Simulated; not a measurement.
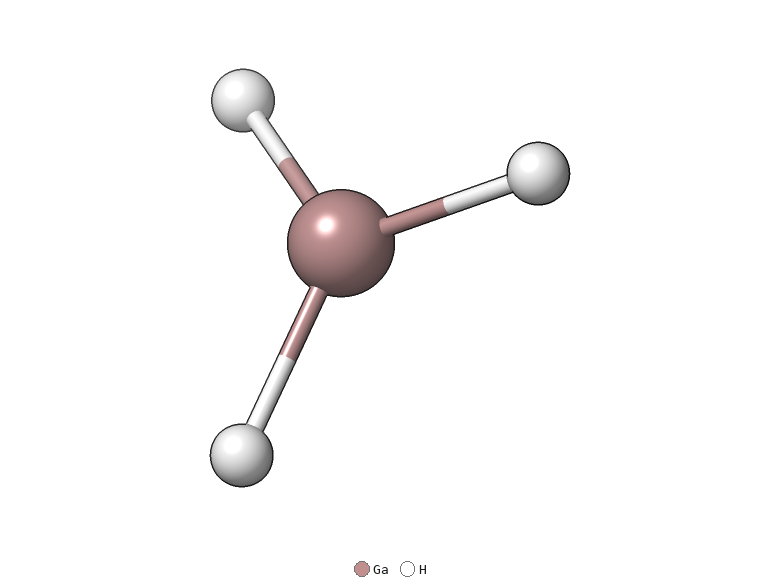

Ball-and-stick drawing of a structure. Every bond is drawn as one stick, whatever its order.

The computed structure is the end point of a PBE0-D4/def2-TZVP optimisation.

Describe the molecule.

It has 4 atoms: 1 gallium and 3 hydrogen (GaH3). This geometry has D3h symmetry. All atoms lie on one plane. Coordination: 1 Ga trigonal planar.

The parts below concern this one geometry. Atoms keep their numbers from picture to picture.

**Shape**

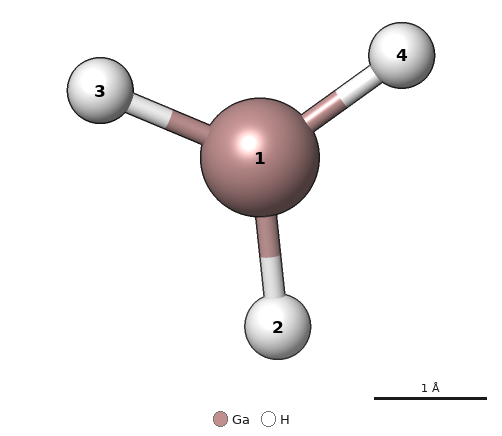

Numbered structure.

Give these bond angles: H2–Ga1–H3.

| angle | degrees |
| --- | --- |
| H2–Ga1–H3 | 120.0 |

**Electronic properties**

Method: RKS PBE0-D4/def2-TZVPP.

Predict the main results.

- HOMO energy (Kohn–Sham orbital): −8.59 eV
- LUMO energy (Kohn–Sham orbital): −1.83 eV
- HOMO–LUMO gap: 6.76 eV

**Thermal motion**

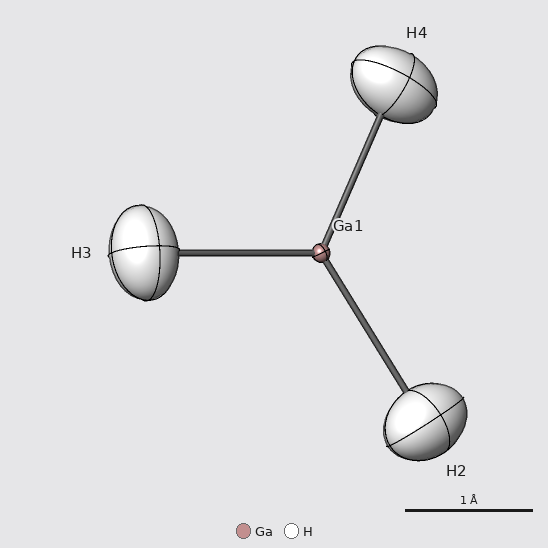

Displacement ellipsoids at the 50 % level, enlarged 2 times, from the internal vibrations of the free molecule (harmonic, no overall translation or rotation; no half-axis is drawn under 0.075 Å). Vibrations computed with RKS PBE0-D4/def2-TZVP. Temperature: 298 K.

Give the displacement parameters, one line for each set of equivalent atoms.

```csv
atom,U_eq (Å²),rms amplitudes (Å)
Ga1,0.00001,"0.003, 0.003, 0.004"
"H2, H3, H4",0.0104,"0.089, 0.091, 0.123"
```

**Charges**

The questions are on Mulliken charges. Level of theory: RKS PBE0-D4/def2-TZVP.

List the Mulliken charges.

| atom | value (e) |
| --- | --- |
| Ga1 | 0.24 |
| H2 | −0.08 |
| H3 | −0.08 |
| H4 | −0.08 |

Mulliken values depend strongly on the basis set and can even reverse the polarity of a bond.

Wall times with 4 atoms in the input: PBE0-D4/def2-TZVPP, 0.35 s; PBE0-D4/def2-TZVP relaxation, 1.5 s; PBE0-D4/def2-TZVP vibrational analysis, 3.7 s. They ran on 4 threads of Arm Neoverse V1. Launch command: `dft run in.yaml --threads 4 --pin off --events-out ev --progress --plain --max-ram 9574MiB`. Each time covers all that its run computed. The hosts were shared, and the program was a development build.
